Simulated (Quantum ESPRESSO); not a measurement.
# Atomic motion in the optical modes of AlGaAs₂

AlGaAs₂, tetragonal, space group P4̄m2 (No. 115); a = 3.982 Å and c = 5.608 Å. The arrows show how the atoms move in three of the vibrations at the zone centre; half a period later all arrows turn round. Modes computed with LDA in Quantum ESPRESSO (a plane-wave cutoff of 680 eV and 8 × 8 × 4 k-points), at the computed lattice constants.

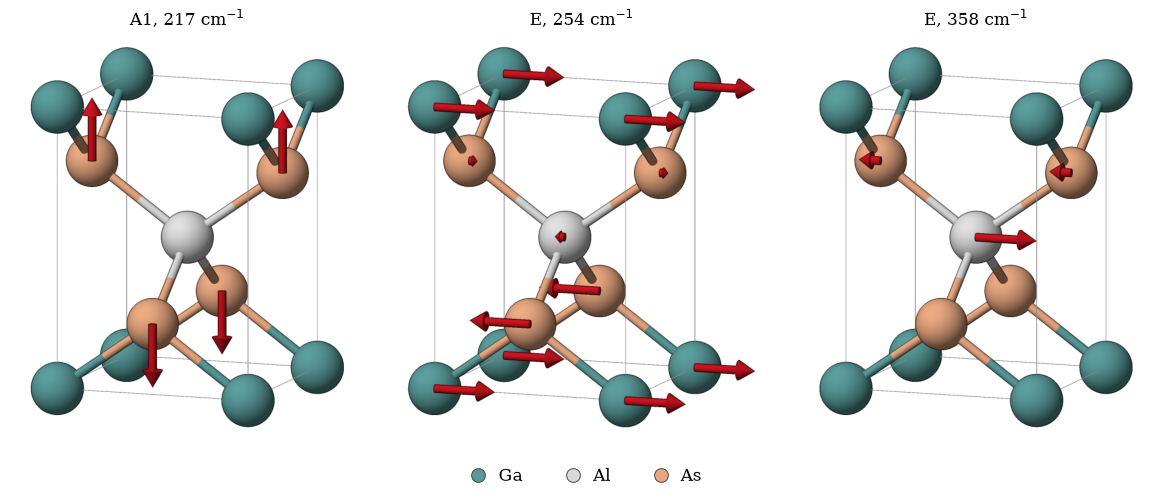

The A1 mode at 217 cm⁻¹: only As atoms move. It absorbs no infrared light. The E mode at 254 cm⁻¹ is twofold, so the motion can also point elsewhere; in it As has 52 % of the kinetic energy. It absorbs infrared light. The E mode at 358 cm⁻¹ is twofold, so the motion can also point elsewhere; in it Al has 72 % of the kinetic energy. It absorbs infrared light. The electric field that a polar vibration sets up near the zone centre splits off a longitudinal mode at a higher frequency, which isn't drawn here.

The structure was drawn up for calculations; no measured crystal of this kind stands behind it.

Wall times in the study that this comes from, which may hold more runs than are used here (LDA, AlGaAs2, 4 atoms, k-mesh 8×8×4, cutoff 50 Ry), on shared hosts:

| program | run | hardware | wall time |
| --- | --- | --- | --- |
| Quantum ESPRESSO's pw.x | SCF | 4 MPI ranks of Intel Xeon at 2.70GHz | 27 s |
| Quantum ESPRESSO's ph.x | phonons by linear response | 4 MPI ranks of Intel Xeon at 2.70GHz | 17 min |
| Quantum ESPRESSO's dynmat.x | zone-centre modes, IR and Raman | 1 thread of Intel Xeon at 2.70GHz | 0.72 s |

Each time is that of one step. Some steps read the files of earlier runs, which need not all be listed here.

[This study's Quantum ESPRESSO runs used version 7.5.]
